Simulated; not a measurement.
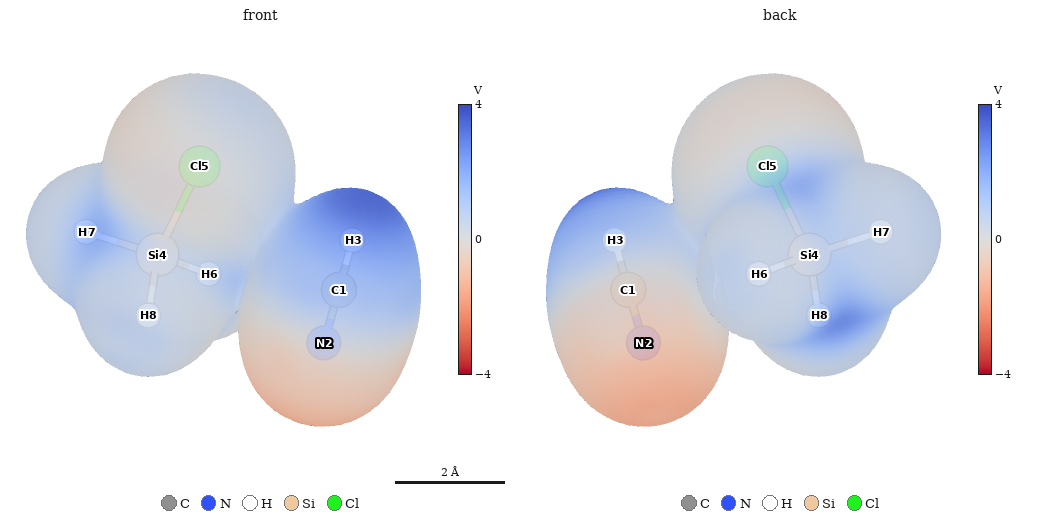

Figure. HCN···ClH3Si (SMILES C#N.[SiH3]Cl). The molecular electrostatic potential painted on the density surface at 0.004 e/bohr³, seen from the front and from behind; red is negative and blue positive.

Geometry: PBE0-D4/def2-TZVP.

The calculation used RKS PBE0-D4/def2-TZVPPD.

Input file:

```
crystal:
  periodic: [false, false, false]
  atoms:
    - {symbol: C, position_ang: [0.209676, 0.024006, -2.306289]}
    - {symbol: N, position_ang: [-0.911113, 0.189874, -2.135322]}
    - {symbol: H, position_ang: [1.256456, -0.131274, -2.455395]}
    - {symbol: Si, position_ang: [-0.246212, 0.001227, 1.413502]}
    - {symbol: Cl, position_ang: [1.711254, -0.253085, 0.804202]}
    - {symbol: H, position_ang: [-0.717290, 1.314758, 0.926577]}
    - {symbol: H, position_ang: [-0.249670, -0.039996, 2.894133]}
    - {symbol: H, position_ang: [-1.053202, -1.105711, 0.858593]}
basis:
  gaussian: {orbitals: "def2-TZVPPD.json"}
hamiltonian: {xc: pbe0, dispersion: d4}
output: {orbitals: {seedname: orbitals}}
```

Launched as:

```sh
dft run in.yaml --threads 4 --pin off --events-out ev --progress --plain --max-ram 9574MiB
```

### Where is the surface potential most negative and most positive?

The most negative region (about −1.5 V) lies over N2, the most positive (about +3.3 V) over H3. N2 is a likely acceptor of a hydrogen bond.

Run time: the PBE0-D4/def2-TZVPPD run behind this (8 atoms in its input) took 0.85 s of wall time on 4 threads of AMD EPYC 9R45. The host was shared, so the time is rough. The program was a development build.
